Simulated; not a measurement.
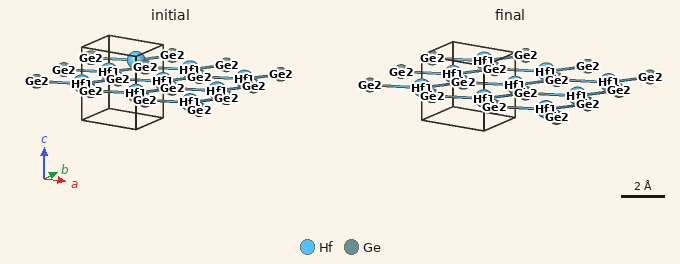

The structure of crystalline HfGe (a generated structure, set up in P-6m2) before (left) and after (right) a relaxation, at one scale.

A ball-and-stick model of the cell of the calculation, repeated 2 × 2 × 1 with one cell outlined, seen slightly off an axis.

The run lets cell and atoms move.

Method: Kohn-Sham DFT of a periodic cell, PBEsol0, built-in PAW.

The input:
```yaml
crystal:
  lattice:
    - [3.93350939, 0.0, 0.0]
    - [-1.96675469, 3.40651905, 0.0]
    - [0.0, 0.0, 3.50961939]
  atoms:
    - { symbol: Hf, position: [0.0, 0.0, 0.5] }
    - { symbol: Ge, position: [0.33333333, 0.66666667, 0.5] }
hamiltonian:
  xc: { exchange: pbesol, correlation: pbesol, exx: { coeff: 0.25 } }
  pseudopotentials: { kind: paw }
kpoints:
  mp_grid: { grid: [4, 4, 4] }
scf:
  occupations: { method: fermi_dirac, width: 0.05 }
output:
  forces: true
  stress: true
  eigenvalues: true
  write_density: true
  write_potential: true
  elf: true
  volumetric_format: npy
relax:
  f_tol: 0.01
  max_steps: 40
  cell: { stress_tol: 0.05 }
```

**What changed between the two?**

Over 8 accepted moves (10 points after the start) the energy falls by 2.468 eV per cell of the calculation. All forces vanish by symmetry, so only the cell relaxes. Pressure: 35.07 GPa at the start and 0.00 GPa at the end. At 2 points the geometry stayed and the basis and grid were re-selected for the new cell (energy shift of 23.6 meV per cell of the calculation at most each time). No atom moves by more than 0.005 Å relative to the cell. The volume changes by +17.0 %, with a = b 3.934 → 4.514 Å (+14.8 %), c 3.510 → 3.117 Å (−11.2 %). Near-neighbour distances that change, for instance: Hf1–Hf1 3.510 → 3.117 Å, Hf1–Ge2 2.271 → 2.606 Å. The space group stays P-6m2 (No. 187). The run took 110 s on 1 × NVIDIA H100 80GB HBM3 with 2 threads of AMD EPYC 7R13 Processor (Zen 3) (shared host), peak memory 1.9 GiB.

Limits of the set-up: the k-point mesh may be coarse for a cell with partly filled bands.
